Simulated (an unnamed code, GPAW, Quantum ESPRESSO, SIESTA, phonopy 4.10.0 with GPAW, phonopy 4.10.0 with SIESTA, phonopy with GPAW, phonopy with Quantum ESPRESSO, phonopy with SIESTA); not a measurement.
# LaSc3 (Pm-3m): frozen phonons in the unit cell, part 2 of 2

Aim: the zone-centre modes of LaSc3 (Pm-3m) from the forces on displaced atoms, in more than one program.

Quantum ESPRESSO 7.5; DFT PBEsol, plane waves, GBRV ultrasoft pseudopotentials (first level; the others are named where they enter).

So far, highest optical zone-centre mode (no LO-TO term) (cm⁻¹): step 5 (from forces to phonons, Quantum ESPRESSO PBEsol (own cell)) 181.

The structure was built from a prototype and need not be the compound's stable phase.

### Step 8. Force constants by phonopy, GPAW LDA (own cell)

Level of this step: DFT LDA, scalar-relativistic, plane waves, GPAW PAW setups (phonopy 4.10.0 with GPAW).

File phonons.py:

```python
import numpy as np
import phonopy

ph = phonopy.load('phonopy_disp.yaml', produce_fc=False, is_nac=False)
f = np.load('forces.npy')
ph.forces = f - f.mean(axis=1, keepdims=True)
ph.produce_force_constants()
ph.symmetrize_force_constants()
ph.run_qpoints([[0, 0, 0]])
print('THz', np.round(ph.qpoints.frequencies[0], 3))
ph.set_irreps([0, 0, 0], degeneracy_tolerance=0.05)
ph.show_irreps()
```

Command:

```
$ python phonons.py
```

The program printed:

```text
THz [-0.    -0.     0.     3.21   3.21   3.21   4.952  4.952  4.952  5.404
  5.404  5.404]

-------------------------------
  Irreducible representations
-------------------------------
q-point: [0. 0. 0.]
Point group: m-3m
Point group at q-point: m-3m

Original rotation matrices:

     1         2         3         4         5         6
 --------  --------  --------  --------  --------  --------
  1  0  0  -1  0  0   0 -1  0   0  1  0  -1  0  0   1  0  0
  0  1  0   0 -1  0   1  0  0  -1  0  0   0 -1  0   0  1  0
  0  0  1   0  0 -1   0  0  1   0  0 -1   0  0  1   0  0 -1

     7         8         9        10        11        12
 --------  --------  --------  --------  --------  --------
  0  1  0   0 -1  0   1  0  0  -1  0  0   0 -1  0   0  1  0
 -1  0  0   1  0  0   0 -1  0   0  1  0  -1  0  0   1  0  0
  0  0  1   0  0 -1   0  0 -1   0  0  1   0  0 -1   0  0  1

    13        14        15        16        17        18
 --------  --------  --------  --------  --------  --------
 -1  0  0   1  0  0   0  1  0   0 -1  0   0  0  1   0  0 -1
  0  1  0   0 -1  0   1  0  0  -1  0  0   1  0  0  -1  0  0
  0  0 -1   0  0  1   0  0 -1   0  0  1   0  1  0   0 -1  0

    19        20        21        22        23        24
 --------  --------  --------  --------  --------  --------
  0  0  1   0  0 -1   0  0  1   0  0 -1   0  0  1   0  0 -1
  0 -1  0   0  1  0  -1  0  0   1  0  0   0  1  0   0 -1  0
  1  0  0  -1  0  0   0 -1  0   0  1  0  -1  0  0   1  0  0

    25        26        27        28        29        30
 --------  --------  --------  --------  --------  --------
  0  0 -1   0  0  1   0  0 -1   0  0  1   0  0 -1   0  0  1
  1  0  0  -1  0  0   0 -1  0   0  1  0  -1  0  0   1  0  0
  0 -1  0   0  1  0  -1  0  0   1  0  0   0  1  0   0 -1  0

    31        32        33        34        35        36
 --------  --------  --------  --------  --------  --------
  0  0 -1   0  0  1   0  1  0   0 -1  0   1  0  0  -1  0  0
[...]
37        38        39        40        41        42
 --------  --------  --------  --------  --------  --------
[...]
43        44        45        46        47        48
 --------  --------  --------  --------  --------  --------
[...]
Transformation matrix:

 1.000  0.000  0.000
 0.000  1.000  0.000
 0.000  0.000  1.000

Rotation matrices after transformation matrix:

     E         i        C4        S4       C4^2       sgh
 --------  --------  --------  --------  --------  --------
[...]
C4        S4       C4^2       sgh       C2        sgd
 --------  --------  --------  --------  --------  --------
[...]
C4^2       sgh       C2        sgd       C3        S6
 --------  --------  --------  --------  --------  --------
[...]
C2        sgd       C3        S6        C4        S4
 --------  --------  --------  --------  --------  --------
[...]
C3        S6        C2        sgd       C3        S6
 --------  --------  --------  --------  --------  --------
[...]
C4        S4        C3        S6        C4        S4
 --------  --------  --------  --------  --------  --------
[...]
0  1  0   0 -1  0   0  0  1   0  0 -1   0  0  1   0  0 -1
  1  0  0  -1  0  0   1  0  0  -1  0  0   0 -1  0   0  1  0

    C3        S6        C2        sgd       C3        S6
 --------  --------  --------  --------  --------  --------
  0 -1  0   0  1  0  -1  0  0   1  0  0   0 -1  0   0  1  0
  0  0  1   0  0 -1   0  0  1   0  0 -1   0  0 -1   0  0  1
 -1  0  0   1  0  0   0  1  0   0 -1  0   1  0  0  -1  0  0

    C2        sgd       C3        S6        C4        S4
 --------  --------  --------  --------  --------  --------
 -1  0  0   1  0  0   0  1  0   0 -1  0   1  0  0  -1  0  0
  0  0 -1   0  0  1   0  0 -1   0  0  1   0  0 -1   0  0  1
  0 -1  0   0  1  0  -1  0  0   1  0  0   0  1  0   0 -1  0

Character table:

  1 (  -0.000): T1u
    ( 3,   0.0) ( 3, 180.0) ( 1,   0.0) ( 1, 180.0) ( 1, 180.0) ( 1,   0.0)
    ( 1,   0.0) ( 1, 180.0) ( 1, 180.0) ( 1,   0.0) ( 1, 180.0) ( 1,   0.0)
    ( 1, 180.0) ( 1,   0.0) ( 1, 180.0) ( 1,   0.0) ( 0,   0.0) ( 0,   0.0)
    ( 1, 180.0) ( 1,   0.0) ( 0,   0.0) ( 0,   0.0) ( 1,   0.0) ( 1, 180.0)
    ( 0,   0.0) ( 0,   0.0) ( 1, 180.0) ( 1,   0.0) ( 0,   0.0) ( 0,   0.0)
    ( 1,   0.0) ( 1, 180.0) ( 0,   0.0) ( 0,   0.0) ( 1,   0.0) ( 1, 180.0)
    ( 0,   0.0) ( 0,   0.0) ( 1, 180.0) ( 1,   0.0) ( 0,   0.0) ( 0,   0.0)
    ( 1, 180.0) ( 1,   0.0) ( 0,   0.0) ( 0,   0.0) ( 1,   0.0) ( 1, 180.0)

  4 (   3.210): T1u
    ( 3,   0.0) ( 3, 180.0) ( 1,   0.0) ( 1, 180.0) ( 1, 180.0) ( 1,   0.0)
    ( 1,   0.0) ( 1, 180.0) ( 1, 180.0) ( 1,   0.0) ( 1, 180.0) ( 1,   0.0)
    ( 1, 180.0) ( 1,   0.0) ( 1, 180.0) ( 1,   0.0) ( 0,   0.0) ( 0,   0.0)
    ( 1, 180.0) ( 1,   0.0) ( 0,   0.0) ( 0,   0.0) ( 1,   0.0) ( 1, 180.0)
    ( 0,   0.0) ( 0,   0.0) ( 1, 180.0) ( 1,   0.0) ( 0,   0.0) ( 0,   0.0)
    ( 1,   0.0) ( 1, 180.0) ( 0,   0.0) ( 0,   0.0) ( 1,   0.0) ( 1, 180.0)
    ( 0,   0.0) ( 0,   0.0) ( 1, 180.0) ( 1,   0.0) ( 0,   0.0) ( 0,   0.0)
    ( 1, 180.0) ( 1,   0.0) ( 0,   0.0) ( 0,   0.0) ( 1,   0.0) ( 1, 180.0)

  7 (   4.952): T1u
[...]
10 (   5.404): T2u
    ( 3,   0.0) ( 3, 180.0) ( 1, 180.0) ( 1,   0.0) ( 1, 180.0) ( 1,   0.0)
    ( 1, 180.0) ( 1,   0.0) ( 1, 180.0) ( 1,   0.0) ( 1,   0.0) ( 1, 180.0)
    ( 1, 180.0) ( 1,   0.0) ( 1,   0.0) ( 1, 180.0) ( 0,   0.0) ( 0,   0.0)
    ( 1,   0.0) ( 1, 180.0) ( 0,   0.0) ( 0,   0.0) ( 1, 180.0) ( 1,   0.0)
    ( 0,   0.0) ( 0,   0.0) ( 1,   0.0) ( 1, 180.0) ( 0,   0.0) ( 0,   0.0)
    ( 1, 180.0) ( 1,   0.0) ( 0,   0.0) ( 0,   0.0) ( 1, 180.0) ( 1,   0.0)
    ( 0,   0.0) ( 0,   0.0) ( 1,   0.0) ( 1, 180.0) ( 0,   0.0) ( 0,   0.0)
    ( 1,   0.0) ( 1, 180.0) ( 0,   0.0) ( 0,   0.0) ( 1, 180.0) ( 1,   0.0)
```

Worked out from the results:

```
highest optical zone-centre mode (no LO-TO term) : 180.3 cm⁻¹
lowest optical zone-centre mode                  : 107.1 cm⁻¹
```

No LO-TO term; unit eigenvectors of the mass-weighted matrix. The modes at Γ (shares of kinetic energy by element, %):

```csv
mode,frequency (cm⁻¹),symmetry,La %,Sc %
1,0.0,T1u,51,49
2,0.0,T1u,51,49
3,0.0,T1u,51,49
4,107.1,T1u,49,51
5,107.1,T1u,49,51
6,107.1,T1u,49,51
7,165.2,T1u,0,100
8,165.2,T1u,0,100
9,165.2,T1u,0,100
10,180.3,T2u,0,100
11,180.3,T2u,0,100
12,180.3,T2u,0,100
```

The highest optical mode goes from 180.9 cm⁻¹ in the first level to 180.3 cm⁻¹, in a cell 4.9 % smaller.

### Step 9. The two compared: Quantum ESPRESSO PBEsol GBRV ultrasoft 40 (own cell) and GPAW LDA 600 (own cell)

Both runs label their modes, so like is set beside like.

Numbers from this step:

```yaml
root_mean_square_difference: 4.05 cm⁻¹
largest_difference: 5.53 cm⁻¹
```

Optical modes, paired by symmetry label. Frequencies side by side, by row:

```csv
q (reciprocal lattice),mode,Quantum ESPRESSO PBEsol GBRV ultrasoft 40 (own cell) (cm⁻¹),GPAW LDA 600 (own cell) (cm⁻¹)
0 0 0,4,112.6,107.1
0 0 0,5,112.6,107.1
0 0 0,6,112.6,107.1
0 0 0,7,160.9,165.2
0 0 0,8,160.9,165.2
0 0 0,9,160.9,165.2
0 0 0,10,180.9,180.3
0 0 0,11,180.9,180.3
0 0 0,12,180.9,180.3
```

The largest difference on the solved modes is 5.5 cm⁻¹, 3.1 % of the first level's highest frequency, on a mode that goes from 113 to 107 cm⁻¹.

### Step 10. Relaxing the cell, SIESTA PBEsol SZP

A level has its own equilibrium cell, which is sought here; levels that aren't relaxed below take the first one's cell. Strictly confined atomic orbitals (SZP) keep the basis small; forces then carry an error of the basis and a ripple from the real-space grid.

This step: DFT PBEsol, numerical atomic orbitals (SZP), PseudoDojo norm-conserving pseudopotentials converted to PSML (SIESTA 5.4.2).

File relax.py:

```python
import os
import numpy as np
from ase.io import read, write
from ase.units import Rydberg
from ase.calculators.siesta import Siesta
from ase.calculators.siesta.parameters import Species
from ase.constraints import FixSymmetry
from ase.optimize import BFGS
from ase.filters import FrechetCellFilter

def calculator(label):
    return Siesta(label='siesta', directory=label, command='mpirun -n 4 siesta < PREFIX.fdf > PREFIX.out', xc='PBEsol', basis_set='SZP',
                  energy_shift=0.005 * Rydberg, mesh_cutoff=800 * Rydberg, spin='non-polarized', pseudo_path=os.path.abspath('pseudo'), symlink_pseudos=True,
                  species=[Species(symbol=e, basis_set='SZP', pseudopotential=e + '.psml') for e in ['La', 'Sc']],
                  fdf_arguments={'kgrid.MonkhorstPack': ['10 0 0 0.0', '0 10 0 0.0', '0 0 10 0.0'], 'SCF.DM.Tolerance': 1e-6, 'MaxSCFIterations': 200, 'SCF.MustConverge': True,
                                 'ElectronicTemperature': '0.1 eV', 'SCF.Mixer.Weight': 0.2, 'SCF.Mixer.History': 8, 'Diag.ParallelOverK': True,
                                 'Grid.CellSampling': ['0.5 0.5 0.0', '0.5 0.0 0.5', '0.0 0.5 0.5']})

atoms = read('POSCAR')
atoms.set_constraint(FixSymmetry(atoms, symprec=1e-3))
atoms.calc = calculator('relax')
opt = BFGS(FrechetCellFilter(atoms), trajectory='relax.traj')
if not opt.run(fmax=0.002, steps=80):
    raise RuntimeError('relaxation not converged')
print('cell', atoms.cell.cellpar().round(4), 'volume per atom', round(atoms.get_volume() / len(atoms), 4))
```

File POSCAR:

```
La Sc
 1.0000000000000000
     4.7222860000000004    0.0000000000000000    0.0000000000000000
     0.0000000000000000    4.7222860000000004    0.0000000000000000
     0.0000000000000000    0.0000000000000000    4.7222860000000004
 La  Sc 
   1   3
Direct
  0.0000000000000000  0.0000000000000000  0.0000000000000000
  0.0000000000000000  0.5000000000000000  0.5000000000000000
  0.5000000000000000  0.0000000000000000  0.5000000000000000
  0.5000000000000000  0.5000000000000000  0.0000000000000000
```

Command:

```
$ python relax.py
```

The program printed:

```text
[clock times left out]
Step          Energy          fmax
BFGS:    0    -4898.406143        0.259420
BFGS:    1    -4898.408897        0.236564
BFGS:    2    -4898.422599        0.000105
cell [ 4.7722  4.7722  4.7722 90.     90.     90.    ] volume per atom 27.1705
```

The steps of the relaxation:

```csv
step,energy less that of the first step (eV),volume (Å³)
1,0.0000,105.31
2,-0.0028,105.60
3,-0.0165,108.68
```

```csv
"conventional cell, symmetrised",before,after,change
a (Å),4.722,4.772,+1.1 %
b (Å),4.722,4.772,+1.1 %
c (Å),4.722,4.772,+1.1 %
volume (Å³/atom),26.33,27.17,+3.2 %
```

Final coordinates:

```cif
data_structure
_symmetry_space_group_name_H-M 'P 1'
_symmetry_Int_Tables_number 1
_cell_length_a 4.7722
_cell_length_b 4.7722
_cell_length_c 4.7722
_cell_angle_alpha 90.000
_cell_angle_beta 90.000
_cell_angle_gamma 90.000
_cell_volume 108.68
loop_
_atom_site_label
_atom_site_type_symbol
_atom_site_fract_x
_atom_site_fract_y
_atom_site_fract_z
_atom_site_occupancy
La1 La 0.00000 0.00000 0.00000 1
Sc2 Sc 0.00000 0.50000 0.50000 1
Sc3 Sc 0.50000 0.00000 0.50000 1
Sc4 Sc 0.50000 0.50000 0.00000 1
```

Worked out from the results:

```yaml
volume_per_atom: 27.17 Å³
```

Its volume is 3.2 % above that of the first level.

### Step 11. Forces on displaced atoms, SIESTA PBEsol SZP (own cell)

File forces.py:

```python
import os
import numpy as np
from ase.io import read, write
from ase.units import Rydberg
from ase.calculators.siesta import Siesta
from ase.calculators.siesta.parameters import Species
from glob import glob

def calculator(label):
    return Siesta(label='siesta', directory=label, command='mpirun -n 4 siesta < PREFIX.fdf > PREFIX.out', xc='PBEsol', basis_set='SZP',
                  energy_shift=0.005 * Rydberg, mesh_cutoff=800 * Rydberg, spin='non-polarized', pseudo_path=os.path.abspath('pseudo'), symlink_pseudos=True,
                  species=[Species(symbol=e, basis_set='SZP', pseudopotential=e + '.psml') for e in ['La', 'Sc']],
                  fdf_arguments={'kgrid.MonkhorstPack': ['10 0 0 0.0', '0 10 0 0.0', '0 0 10 0.0'], 'SCF.DM.Tolerance': 1e-6, 'MaxSCFIterations': 200, 'SCF.MustConverge': True,
                                 'ElectronicTemperature': '0.1 eV', 'SCF.Mixer.Weight': 0.2, 'SCF.Mixer.History': 8, 'Diag.ParallelOverK': True,
                                 'Grid.CellSampling': ['0.5 0.5 0.0', '0.5 0.0 0.5', '0.0 0.5 0.5']})

forces = []
for name in sorted(glob('POSCAR-*')):
    atoms = read(name, format='vasp')
    atoms.calc = calculator(name.replace('POSCAR', 'disp'))
    forces.append(atoms.get_forces())
    print(name, 'energy', round(atoms.get_potential_energy(), 6), 'eV  largest force', round(float(abs(forces[-1]).max()), 5), 'eV/A', flush=True)
np.save('forces.npy', np.array(forces))
```

File POSCAR:

```
La Sc
 1.0000000000000000
     4.7722081999999979    0.0000000000000000    0.0000000000000000
     0.0000000000000000    4.7722081999999979    0.0000000000000000
     0.0000000000000000    0.0000000000000000    4.7722081999999979
 La  Sc 
   1   3
Direct
  0.0000000000000000  0.0000000000000000  0.0000000000000000
  0.0000000000000000  0.5000000000000000  0.5000000000000000
  0.5000000000000000  0.0000000000000000  0.5000000000000000
  0.5000000000000000  0.5000000000000000  0.0000000000000000
```

File displace.py:

```python
import phonopy
from phonopy.interface.calculator import read_crystal_structure, write_supercells_with_displacements

cell, info = read_crystal_structure('POSCAR', interface_mode='vasp')
ph = phonopy.Phonopy(cell, supercell_matrix=[1, 1, 1], primitive_matrix='P')
ph.generate_displacements(distance=0.02)
write_supercells_with_displacements('vasp', ph.supercell, ph.supercells_with_displacements)
ph.save('phonopy_disp.yaml')
print(len(ph.supercells_with_displacements), 'displaced supercells of', len(ph.supercell), 'atoms')
```

Command:

```
$ python displace.py
$ python forces.py
```

The program printed:

```text
POSCAR-001 energy -4898.207215 eV  largest force 0.08324 eV/A
POSCAR-002 energy -4898.207322 eV  largest force 0.0588 eV/A
```

Numbers from this step:

```yaml
net_force_left_over_by_displaced_cell: 4.00e-5, 1.00e-5 eV/Å
```

The largest force components lie between 0.059 and 0.083 eV/Å.

### Step 12. Force constants by phonopy, SIESTA PBEsol SZP (own cell)

phonons.py is that of step 8.

Command:

```
$ python phonons.py
```

The program printed:

```text
THz [-0.     0.     0.     3.794  3.794  3.794  4.839  4.839  4.839  5.575
  5.575  5.575]

-------------------------------
  Irreducible representations
-------------------------------
q-point: [0. 0. 0.]
Point group: m-3m
Point group at q-point: m-3m

Original rotation matrices:

     1         2         3         4         5         6
 --------  --------  --------  --------  --------  --------
  1  0  0  -1  0  0   0 -1  0   0  1  0  -1  0  0   1  0  0
  0  1  0   0 -1  0   1  0  0  -1  0  0   0 -1  0   0  1  0
  0  0  1   0  0 -1   0  0  1   0  0 -1   0  0  1   0  0 -1

     7         8         9        10        11        12
 --------  --------  --------  --------  --------  --------
[...]
13        14        15        16        17        18
 --------  --------  --------  --------  --------  --------
[...]
37        38        39        40        41        42
[...]
43        44        45        46        47        48
[...]
Transformation matrix:

 1.000  0.000  0.000
 0.000  1.000  0.000
 0.000  0.000  1.000
[...]
C4^2       sgh       C2        sgd       C3        S6
[...]
C2        sgd       C3        S6        C4        S4
[...]
C3        S6        C2        sgd       C3        S6
[...]
C4        S4        C3        S6        C4        S4
[...]
C3        S6        C2        sgd       C3        S6
 --------  --------  --------  --------  --------  --------
[...]
C2        sgd       C3        S6        C4        S4
 --------  --------  --------  --------  --------  --------
[...]
0  0 -1   0  0  1   0  0 -1   0  0  1   0  0 -1   0  0  1
  0 -1  0   0  1  0  -1  0  0   1  0  0   0  1  0   0 -1  0

Character table:

  1 (  -0.000): T1u
    ( 3,   0.0) ( 3, 180.0) ( 1,   0.0) ( 1, 180.0) ( 1, 180.0) ( 1,   0.0)
    ( 1,   0.0) ( 1, 180.0) ( 1, 180.0) ( 1,   0.0) ( 1, 180.0) ( 1,   0.0)
    ( 1, 180.0) ( 1,   0.0) ( 1, 180.0) ( 1,   0.0) ( 0,   0.0) ( 0,   0.0)
[...]
4 (   3.794): T1u
[...]
7 (   4.839): T1u
[...]
10 (   5.575): T2u
[...]
( 0,   0.0) ( 0,   0.0) ( 1,   0.0) ( 1, 180.0) ( 0,   0.0) ( 0,   0.0)
    ( 1,   0.0) ( 1, 180.0) ( 0,   0.0) ( 0,   0.0) ( 1, 180.0) ( 1,   0.0)
```

Worked out from the results:

- highest optical zone-centre mode (no LO-TO term): 186.0 cm⁻¹
- lowest optical zone-centre mode: 126.6 cm⁻¹

No LO-TO term; unit eigenvectors of the mass-weighted matrix. The modes at Γ (shares of kinetic energy by element, %):

```csv
mode,frequency (cm⁻¹),symmetry,La %,Sc %
1,0.0,T1u,51,49
2,0.0,T1u,51,49
3,0.0,T1u,51,49
4,126.6,T1u,47,53
5,126.6,T1u,46,54
6,126.6,T1u,47,53
7,161.4,T1u,3,97
8,161.4,T1u,3,97
9,161.4,T1u,3,97
10,186.0,T2u,0,100
11,186.0,T2u,0,100
12,186.0,T2u,0,100
```

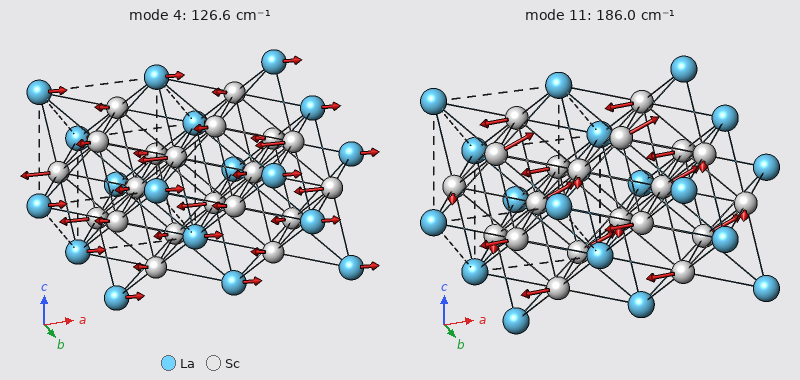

Displacement patterns of modes 4 and 11 at Γ; arrows are exaggerated. 2×2×1 cells are drawn. Some periodic images of atoms are drawn too.

The highest optical mode goes from 181 cm⁻¹ in the first level to 186 cm⁻¹, in a cell 3.2 % larger.

### Step 13. Side by side: Quantum ESPRESSO PBEsol GBRV ultrasoft 40 (own cell) and SIESTA PBEsol SZP (own cell)

Numbers from this step:

| Quantity | Value |
| --- | --- |
| root-mean-square difference | 8.58 cm⁻¹ |
| largest difference | 13.98 cm⁻¹ |

Optical modes, paired by symmetry label. Frequencies side by side, by row:

```csv
q (reciprocal lattice),mode,Quantum ESPRESSO PBEsol GBRV ultrasoft 40 (own cell) (cm⁻¹),SIESTA PBEsol SZP (own cell) (cm⁻¹)
0 0 0,4,112.6,126.6
0 0 0,5,112.6,126.6
0 0 0,6,112.6,126.6
0 0 0,7,160.9,161.4
0 0 0,8,160.9,161.4
0 0 0,9,160.9,161.4
0 0 0,10,180.9,186
0 0 0,11,180.9,186
0 0 0,12,180.9,186
```

The largest difference on the solved modes is 14.0 cm⁻¹, 7.7 % of the first level's highest frequency, on a mode that goes from 113 to 127 cm⁻¹.

### Step 14. All levels side by side

Results are set side by side.

Optical modes at the zone centre, no LO-TO term. Levels:

```csv
level,volume (Å³/atom),highest (cm⁻¹),median (cm⁻¹),lowest optical (cm⁻¹),imaginary modes
Quantum ESPRESSO PBEsol GBRV ultrasoft 40 (own cell),26.33,180.9,160.9,112.6,0
GPAW LDA 600 (own cell),25.05,180.3,165.2,107.1,0
SIESTA PBEsol SZP (own cell),27.17,186,161.4,126.6,0
```

The highest mode spans 180.3 to 186.0 cm⁻¹ over the rows.

### Step 15. Outcome

| Property | Result |
| --- | --- |
| space group after relaxation | Pm-3m |
| highest and lowest optical mode, Quantum ESPRESSO PBEsol GBRV ultrasoft 40 (own cell) | 181 and 113 cm⁻¹ |
| highest and lowest optical mode, GPAW LDA 600 (own cell) | 180 and 107 cm⁻¹ |
| highest and lowest optical mode, SIESTA PBEsol SZP (own cell) | 186 and 127 cm⁻¹ |
| highest optical zone-centre mode (no LO-TO term) (first level) | 180.9 cm⁻¹ |

In words: With Quantum ESPRESSO PBEsol the optical modes of LaSc3 at the zone centre run from 113 to 181 cm⁻¹, so it is stable at Γ. Each in its own relaxed cell, GPAW LDA 600 misses Quantum ESPRESSO PBEsol GBRV ultrasoft 40 by 2.2 %, and SIESTA PBEsol SZP, the farthest, misses it by 4.7 % of its highest frequency (root mean square). GPAW LDA 600 (own cell) and SIESTA PBEsol SZP (own cell) stand 6.6 % apart by the same measure. The cell of GPAW LDA 600 differs by 4.9 % in volume, so its closeness in frequency holds a cancellation. No row of the table has an imaginary mode at the zone centre; other wavevectors were not solved. These are harmonic frequencies at zero temperature: anharmonic shifts and linewidths and thermal expansion are left out. Spin-orbit coupling is left out, which can matter for the heavy elements here. In a metal the frequencies hang on the k mesh and the smearing, most of all near Kohn anomalies. The unnamed code's run uses PAW files made for PBE under another functional. The structure is a hypothetical one, built on a prototype. The electrons are smeared by 0.1 eV in the forces, which acts like an electron temperature; in a metal or semimetal, modes can move by several per cent with it and with the k mesh.

[Host names and launcher messages were left out of these logs when they were recorded.]

[Logs are printed without paths, hosts, clocks, repeated set-up lines and the standing remarks that a program may print on its own settings, such as how far it seeks lower states.]

[Hosts, paths, dates, database ids (printed as entryN), source tags and the programs' standing remarks are cut or masked in the printed files.]
